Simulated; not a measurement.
Run report: AlHCl, single-point calculation

AlHCl, multiplicity 2, computed with PBE/def2-TZVP, UKS.

The geometry was optimised with r2SCAN/def2-SVP.

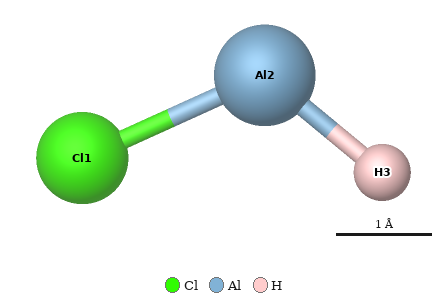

Fig. 1: The input geometry (ball-and-stick view, seen on its broad side; atoms are numbered from 1 in the order of the input). Sticks mark near contacts.

Input:
```yaml
crystal:
  periodic: [false, false, false]
  atoms:
    - {symbol: Cl, position_ang: [-2.516808, -1.524610, -0.129912]}
    - {symbol: Al, position_ang: [-0.422658, -1.304193, 0.143177]}
    - {symbol: H, position_ang: [0.394266, -2.645098, 0.484335]}
basis:
  gaussian: {orbitals: def2-TZVP}
magnetization: {spin_polarized: true, initial_magnetization: 1}
hamiltonian: {xc: pbe}
```

Run on 1 thread of Arm Neoverse V1, 24 GiB of memory available, shared host.

Launched with:
```bash
dft run run.yaml --threads 1 --pin off --max-ram 3480MiB --events-out events.jsonl --progress --plain --runs-dir runs
```

The program's output:
```
Functional definition: PBE
  name "PBE"
  parameter kappa = 0.804
  parameter beta = 0.06672455060314922
  exchange = pbe_x(kappa = kappa, mu = beta*pi^2/3)
  correlation = pbe_c(beta = beta)
559 factors; their error is unknown
mean field evaluation 1: about -19126.7309 eV, gradient 1.3e1 eV
mean field evaluation 2: about -19125.9730 eV, gradient 1.9e1 eV
mean field evaluation 4: about -19127.9482 eV, gradient 1.0e0 eV
mean field evaluation 8: about -19127.9510 eV, gradient 2.1e-2 eV
mean field evaluation 16: about -19127.9510 eV, gradient 1.8e-5 eV
mean field -19127.95096333 eV, -702.9392325114 hartree, gradient 1.8e-5 eV, S^2 0.752287; 0 other end points of the search recorded, 0 dependent functions left out
reference -19127.95099737 eV, -702.9392337624 hartree; 16, 15 occupied and 64, 65 virtual orbitals, 559 factors
Total energy: -19127.95099737 eV, -702.9392337624 hartree
```

Key numbers:

```csv
quantity,value
outcome,converged
total energy,−702.939234 hartree
basis functions,80
⟨S²⟩,0.752
SCF solution under orbital rotations,stable
wall time,1.4 s
peak memory,0.11 GiB
```
